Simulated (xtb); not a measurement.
# Geometry relaxation, with input and output: CH4Cl2OSi (part 2 of 4)

CH4Cl2OSi; GFN2-xTB (xtb 6.7.1). The geometry: force field.

Geometry of the input (Å):
```
O  -1.6885  0.6955  0.1046
Si -0.1823  0.4466  0.5879
Cl 0.7829  2.1887  0.1398
C  0.7187  -0.9742  -0.2249
Cl 0.4483  -0.8969  -2.0074
H  -1.8205  1.1024  -0.8120
H  -0.1355  0.3103  2.0684
H  0.2445  -1.9163  0.0940
H  1.7209  -1.0024  0.0326
```

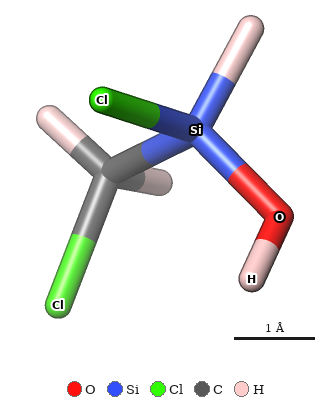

*The input geometry (stick view, seen at a tilt).*

Log, continued:
```
 iter      E             dE          RMSdq      gap      omega  full diag
   1    -19.2592192 -0.192592E+02  0.386E-02    5.74       0.0  T
   2    -19.2592194 -0.284244E-06  0.241E-02    5.74       1.4  T
   3    -19.2592193  0.180257E-06  0.108E-02    5.74       3.1  T
   4    -19.2592196 -0.319233E-06  0.440E-03    5.74       7.6  T
   5    -19.2592196 -0.127673E-07  0.209E-03    5.74      15.9  T
   6    -19.2592196 -0.668881E-08  0.957E-04    5.74      34.8  T
   7    -19.2592196 -0.199399E-08  0.562E-04    5.74      59.3  T
     SCC iter.                  ...        0 min,  0.004 sec
     gradient                   ...        0 min,  0.003 sec
 * total energy  :   -19.1618716 Eh     change       -0.9011196E-04 Eh
   gradient norm :     0.0054552 Eh/α   predicted    -0.6453442E-04 ( -28.38%)
   displ. norm   :     0.0669792 α      lambda       -0.1206145E-03
   maximum displ.:     0.0458064 α      in ANC's #3, #5, #8, ...

........................................................................
.............................. CYCLE    7 ..............................
........................................................................

 iter      E             dE          RMSdq      gap      omega  full diag
   1    -19.2602300 -0.192602E+02  0.616E-02    5.75       0.0  T
   2    -19.2602306 -0.621045E-06  0.411E-02    5.75       1.0  T
   3    -19.2602303  0.354585E-06  0.161E-02    5.75       2.1  T
   4    -19.2602311 -0.811560E-06  0.973E-03    5.75       3.4  T
   5    -19.2602312 -0.154115E-06  0.372E-03    5.75       9.0  T
   6    -19.2602313 -0.335323E-07  0.217E-03    5.75      15.4  T
   7    -19.2602313 -0.953503E-08  0.155E-03    5.75      21.5  T
   8    -19.2602313 -0.924205E-08  0.571E-04    5.75      58.4  T
   9    -19.2602313 -0.650292E-09  0.289E-04    5.75     115.5  T
     SCC iter.                  ...        0 min,  0.005 sec
     gradient                   ...        0 min,  0.004 sec
 * total energy  :   -19.1619606 Eh     change       -0.8891898E-04 Eh
   gradient norm :     0.0025470 Eh/α   predicted    -0.6057659E-04 ( -31.87%)
   displ. norm   :     0.1029577 α      lambda       -0.9951067E-04
   maximum displ.:     0.0689778 α      in ANC's #3, #5, #8, ...

........................................................................
.............................. CYCLE    8 ..............................
........................................................................

 iter      E             dE          RMSdq      gap      omega  full diag
   1    -19.2601805 -0.192602E+02  0.101E-01    5.75       0.0  T
   2    -19.2601814 -0.899406E-06  0.668E-02    5.75       1.0  T
   3    -19.2601813  0.761649E-07  0.203E-02    5.75       1.6  T
   4    -19.2601822 -0.907370E-06  0.117E-02    5.75       2.8  T
   5    -19.2601823 -0.960934E-07  0.558E-03    5.75       6.0  T
   6    -19.2601824 -0.787620E-07  0.364E-03    5.75       9.2  T
   7    -19.2601824 -0.317503E-07  0.233E-03    5.75      14.3  T
   8    -19.2601824 -0.201050E-07  0.676E-04    5.75      49.3  T
   9    -19.2601824 -0.854172E-09  0.379E-04    5.75      88.0  T
     SCC iter.                  ...        0 min,  0.006 sec
     gradient                   ...        0 min,  0.004 sec
 * total energy  :   -19.1620224 Eh     change       -0.6186582E-04 Eh
   gradient norm :     0.0048528 Eh/α   predicted    -0.5028238E-04 ( -18.72%)
   displ. norm   :     0.0538683 α      lambda       -0.4630089E-04
   maximum displ.:     0.0285507 α      in ANC's #3, #1, #5, ...

........................................................................
.............................. CYCLE    9 ..............................
........................................................................

 iter      E             dE          RMSdq      gap      omega  full diag
   1    -19.2605289 -0.192605E+02  0.762E-02    5.75       0.0  T
   2    -19.2605292 -0.279544E-06  0.514E-02    5.75       1.0  T
   3    -19.2605291  0.706043E-07  0.100E-02    5.75       3.3  T
   4    -19.2605295 -0.334874E-06  0.616E-03    5.75       5.4  T
   5    -19.2605295 -0.327713E-07  0.292E-03    5.75      11.4  T
   6    -19.2605295 -0.208698E-07  0.223E-03    5.75      14.9  T
   7    -19.2605295 -0.134016E-07  0.124E-03    5.75      27.0  T
   8    -19.2605295 -0.607388E-08  0.433E-04    5.75      77.0  T
   9    -19.2605295 -0.678561E-09  0.235E-04    5.75     141.9  T
     SCC iter.                  ...        0 min,  0.005 sec
     gradient                   ...        0 min,  0.004 sec
 * total energy  :   -19.1620517 Eh     change       -0.2924993E-04 Eh
   gradient norm :     0.0024432 Eh/α   predicted    -0.2321555E-04 ( -20.63%)
   displ. norm   :     0.0714372 α      lambda       -0.2636054E-04
   maximum displ.:     0.0512033 α      in ANC's #3, #5, #1, ...

........................................................................
.............................. CYCLE   10 ..............................
........................................................................

 iter      E             dE          RMSdq      gap      omega  full diag
   1    -19.2602497 -0.192602E+02  0.631E-02    5.74       0.0  T
   2    -19.2602501 -0.328651E-06  0.403E-02    5.74       1.0  T
   3    -19.2602502 -0.135759E-06  0.122E-02    5.74       2.7  T
   4    -19.2602503 -0.118896E-06  0.700E-03    5.74       4.8  T
   5    -19.2602504 -0.370147E-07  0.255E-03    5.74      13.1  T
   6    -19.2602504 -0.129748E-07  0.189E-03    5.74      17.6  T
   7    -19.2602504 -0.115490E-07  0.779E-04    5.74      42.8  T
   8    -19.2602504 -0.211379E-08  0.405E-04    5.74      82.4  T
     SCC iter.                  ...        0 min,  0.004 sec
     gradient                   ...        0 min,  0.003 sec
 * total energy  :   -19.1620692 Eh     change       -0.1754241E-04 Eh
   gradient norm :     0.0033283 Eh/α   predicted    -0.1324642E-04 ( -24.49%)
   displ. norm   :     0.0655043 α      lambda       -0.2724502E-04
   maximum displ.:     0.0449558 α      in ANC's #3, #1, #2, ...

........................................................................
.............................. CYCLE   11 ..............................
........................................................................

 iter      E             dE          RMSdq      gap      omega  full diag
   1    -19.2603626 -0.192604E+02  0.551E-02    5.73       0.0  T
   2    -19.2603629 -0.253053E-06  0.335E-02    5.73       1.0  T
   3    -19.2603629 -0.677960E-07  0.896E-03    5.73       3.7  T
   4    -19.2603630 -0.724935E-07  0.500E-03    5.73       6.7  T
   5    -19.2603630 -0.123522E-07  0.340E-03    5.73       9.8  T
   6    -19.2603630 -0.155919E-07  0.192E-03    5.73      17.4  T
   7    -19.2603631 -0.103236E-07  0.108E-03    5.73      30.8  T
   8    -19.2603631 -0.426368E-08  0.396E-04    5.73      84.2  T
   9    -19.2603631 -0.604182E-09  0.188E-04    5.73     177.0  T
     SCC iter.                  ...        0 min,  0.005 sec
     gradient                   ...        0 min,  0.004 sec
 * total energy  :   -19.1620860 Eh     change       -0.1676149E-04 Eh
   gradient norm :     0.0014437 Eh/α   predicted    -0.1368119E-04 ( -18.38%)
   displ. norm   :     0.0953042 α      lambda       -0.1199097E-04
   maximum displ.:     0.0720982 α      in ANC's #3, #1, #5, ...

........................................................................
.............................. CYCLE   12 ..............................
........................................................................

 iter      E             dE          RMSdq      gap      omega  full diag
   1    -19.2599932 -0.192600E+02  0.770E-02    5.72       0.0  T
   2    -19.2599936 -0.410422E-06  0.485E-02    5.73       1.0  T
   3    -19.2599938 -0.189306E-06  0.135E-02    5.73       2.5  T
   4    -19.2599940 -0.174163E-06  0.864E-03    5.73       3.9  T
   5    -19.2599940 -0.197724E-07  0.411E-03    5.73       8.1  T
   6    -19.2599941 -0.478077E-07  0.247E-03    5.73      13.5  T
   7    -19.2599941 -0.138472E-07  0.132E-03    5.73      25.2  T
   8    -19.2599941 -0.577634E-08  0.459E-04    5.73      72.6  T
   9    -19.2599941 -0.551847E-09  0.212E-04    5.73     157.0  T
     SCC iter.                  ...        0 min,  0.005 sec
     gradient                   ...        0 min,  0.003 sec
 * total energy  :   -19.1620909 Eh     change       -0.4900863E-05 Eh
   gradient norm :     0.0024160 Eh/α   predicted    -0.6019686E-05 (  22.83%)
   displ. norm   :     0.0181929 α      lambda       -0.1147561E-04
   maximum displ.:     0.0088621 α      in ANC's #5, #4, #3, ...

........................................................................
.............................. CYCLE   13 ..............................
........................................................................

 iter      E             dE          RMSdq      gap      omega  full diag
   1    -19.2604244 -0.192604E+02  0.207E-02    5.73       0.0  T
   2    -19.2604245 -0.484204E-07  0.127E-02    5.73       2.6  T
   3    -19.2604245 -0.113707E-07  0.408E-03    5.73       8.2  T
   4    -19.2604245 -0.152303E-07  0.213E-03    5.73      15.6  T
   5    -19.2604245 -0.235830E-08  0.124E-03    5.73      26.9  T
   6    -19.2604245 -0.253669E-08  0.677E-04    5.73      49.2  T
   7    -19.2604245 -0.997900E-09  0.481E-04    5.73      69.3  T
     SCC iter.                  ...        0 min,  0.004 sec
     gradient                   ...        0 min,  0.003 sec
 * total energy  :   -19.1620966 Eh     change       -0.5758001E-05 Eh
   gradient norm :     0.0007876 Eh/α   predicted    -0.5740918E-05 (  -0.30%)
   displ. norm   :     0.0096789 α      lambda       -0.1439696E-05
   maximum displ.:     0.0060433 α      in ANC's #1, #4, #2, ...

........................................................................
.............................. CYCLE   14 ..............................
........................................................................

 iter      E             dE          RMSdq      gap      omega  full diag
   1    -19.2604401 -0.192604E+02  0.176E-02    5.73       0.0  T
   2    -19.2604402 -0.209779E-07  0.116E-02    5.73       2.9  T
   3    -19.2604402  0.106255E-08  0.276E-03    5.73      12.1  T
   4    -19.2604402 -0.824298E-08  0.160E-03    5.73      20.9  T
   5    -19.2604402 -0.600083E-08  0.894E-04    5.73      37.3  T
   6    -19.2604402 -0.928122E-09  0.451E-04    5.73      73.8  T
     SCC iter.                  ...        0 min,  0.003 sec
     gradient                   ...        0 min,  0.003 sec
 * total energy  :   -19.1620978 Eh     change       -0.1194761E-05 Eh
   gradient norm :     0.0004409 Eh/α   predicted    -0.7217052E-06 ( -39.59%)
   displ. norm   :     0.0120302 α      lambda       -0.6948981E-06
   maximum displ.:     0.0113915 α      in ANC's #1, #3, #4, ...

   *** GEOMETRY OPTIMIZATION CONVERGED AFTER 14 ITERATIONS ***

------------------------------------------------------------------------
 total energy gain   :        -0.0096649 Eh       -6.0648 kcal/mol
 total RMSD          :         0.3166642 a0        0.1676 Å
 total power (kW/mol):        -1.8125092 (step) -175.4996 (real)
------------------------------------------------------------------------

 ANCopt (total)                0 d,  0 h,  0 min,  0.145 sec
 optimizer setup                ...        0 min,  0.000 sec (  0.051%)
 model hessian                  ...        0 min,  0.001 sec (  0.467%)
 ANC generation                 ...        0 min,  0.000 sec (  0.138%)
 coordinate transformation      ...        0 min,  0.000 sec (  0.080%)
 single point calculation       ...        0 min,  0.141 sec ( 97.363%)
 optimization log               ...        0 min,  0.001 sec (  0.719%)
 hessian update                 ...        0 min,  0.000 sec (  0.072%)
 rational function              ...        0 min,  0.001 sec (  0.674%)

================
 final structure:
================
9
 xtb: 6.7.1
O           -1.64869523104316        0.77125526353168        0.11085373503706
Si          -0.13325225089188        0.56875945287012        0.62722174684158
Cl           1.00153133743722        2.17754414650909        0.22569358117554
C            0.67297776784848       -0.94509641756830       -0.22986008509960
Cl           0.40391224337221       -0.84618215902957       -1.99873695618540
H           -1.89219701842712        0.76298279657101       -0.81365311381947
H           -0.29684362763192        0.34960733065388        2.05123191293359
H            0.23261069262077       -1.88437482095259        0.09419981278722
H            1.74845608671540       -1.00079559258530       -0.08395063367052

 Bond Distances (Angstroems)
 ---------------------------
O1-Si2=1.6138        O1-H6=0.9561         Si2-O1=1.6138        Si2-Cl3=2.0093       Si2-C4=1.9174        Si2-H7=1.4500
Cl3-Si2=2.0093       C4-Si2=1.9174        C4-Cl5=1.7920        C4-H8=1.0868         C4-H9=1.0868         Cl5-C4=1.7920
H6-O1=0.9561         H7-Si2=1.4500        H8-C4=1.0868         H9-C4=1.0868
 C  H  Rav=1.0868 sigma=0.0000  Rmin=1.0868  Rmax=1.0868     2
 O  H  Rav=0.9561 sigma=0.0000  Rmin=0.9561  Rmax=0.9561     1
 Si H  Rav=1.4500 sigma=0.0000  Rmin=1.4500  Rmax=1.4500     1
 Si C  Rav=1.9174 sigma=0.0000  Rmin=1.9174  Rmax=1.9174     1
 Si O  Rav=1.6138 sigma=0.0000  Rmin=1.6138  Rmax=1.6138     1
 Cl C  Rav=1.7920 sigma=0.0000  Rmin=1.7920  Rmax=1.7920     1
 Cl Si Rav=2.0093 sigma=0.0000  Rmin=2.0093  Rmax=2.0093     1

 selected bond angles (degree)
 --------------------
H6-O1-Si2=123.20               Cl3-Si2-O1=111.47              C4-Si2-O1=110.54               C4-Si2-Cl3=107.78
H7-Si2-O1=103.14               H7-Si2-Cl3=112.39              H7-Si2-C4=111.54               Cl5-C4-Si2=109.54
H8-C4-Si2=112.25               H8-C4-Cl5=106.33               H9-C4-Si2=113.36               H9-C4-Cl5=106.50
H9-C4-H8=108.46

 selected dihedral angles (degree)
 ---------------------------------
Cl3-Si2-O1-H6= 71.83          C4-Si2-O1-H6=311.98           H7-Si2-O1-H6=192.64           Cl5-C4-Si2-O1= 48.81
Cl5-C4-Si2-Cl3=286.76         Cl5-C4-Si2-H7=162.94          H8-C4-Si2-O1=290.93           H8-C4-Si2-Cl3=168.88
H8-C4-Si2-H7= 45.05           H9-C4-Si2-O1=167.60           H9-C4-Si2-Cl3= 45.55          H9-C4-Si2-H7=281.73
           -------------------------------------------------
          |                Final Singlepoint                |
           -------------------------------------------------

          ...................................................
          :                      SETUP                      :
          :.................................................:
          :  # basis functions                  42          :
          :  # atomic orbitals                  39          :
          :  # shells                           17          :
          :  # electrons                        32          :
          :  max. iterations                   250          :
          :  Hamiltonian                  GFN2-xTB          :
          :  restarted?                      false          :
          :  GBSA solvation                  false          :
          :  PC potential                    false          :
          :  electronic temp.          300.0000000     K    :
          :  accuracy                    1.0000000          :
          :  -> integral cutoff          0.2500000E+02      :
          :  -> integral neglect         0.1000000E-07      :
          :  -> SCF convergence          0.1000000E-05 Eh   :
          :  -> wf. convergence          0.1000000E-03 e    :
          :  Broyden damping             0.4000000          :
          :  net charge                          0          :
          :  unpaired electrons                  0          :
          ...................................................

 iter      E             dE          RMSdq      gap      omega  full diag
   1    -19.2604402 -0.192604E+02  0.345E-04    5.73       0.0  T
   2    -19.2604402 -0.144635E-09  0.296E-04    5.73     112.6  T
   3    -19.2604402 -0.213209E-09  0.219E-04    5.73     152.4  T

   *** convergence criteria satisfied after 3 iterations ***
```

Timing: the xtb run behind this (9 atoms in its input) took 0.72 s of wall time on one thread of Intel Xeon Platinum 8259CL (Skylake/Cascade Lake). The command was `xtb mol.xyz --ohess --json --chrg 0 | tee mol.out`. The host was shared, so the time is rough.
